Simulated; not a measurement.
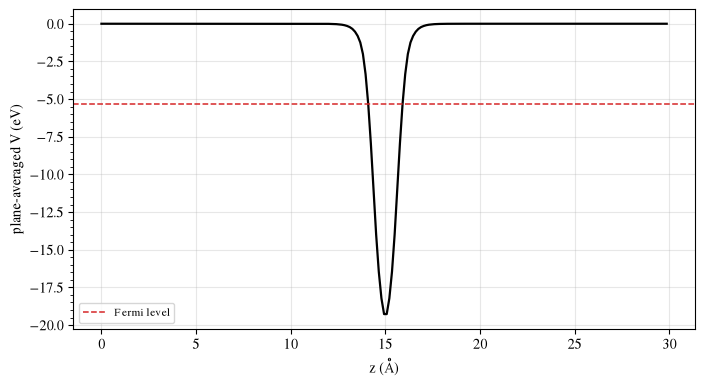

Figure 1: ZnO (slab). Plane average of the electrostatic potential (local pseudopotential plus Hartree) felt by an electron across the slab.

A point of a scan over the structure, not its minimum; not relaxed (largest force 0.8 eV/Å); PAW files of the earlier set (soft_1).

Level of theory: DFT PBE+D3(BJ), scalar-relativistic, plane waves, PAW.

Core electrons are frozen (PAW), and the valence fields are smoothed inside the atomic spheres.

Question: How far above the Fermi level of the calculation is the vacuum level?

Answer: 5.3 eV. The slab has a gap, so the Fermi level lies inside it and this isn't a work function in the metallic sense.

Question: What are the slab's thickness and the vacuum gap?

Answer: The outermost nuclei are 1.0 Å apart, in 3 atomic planes; the vacuum between periodic images is 29.0 Å wide.

The PBE+D3(BJ) single point behind this (4 atoms in its input) took 9.6 s (wall time) on one thread of Intel Xeon 6975P-C (Granite Rapids), with a peak memory of 0.67 GiB. The host was shared, so the time is rough. The program was a development build.
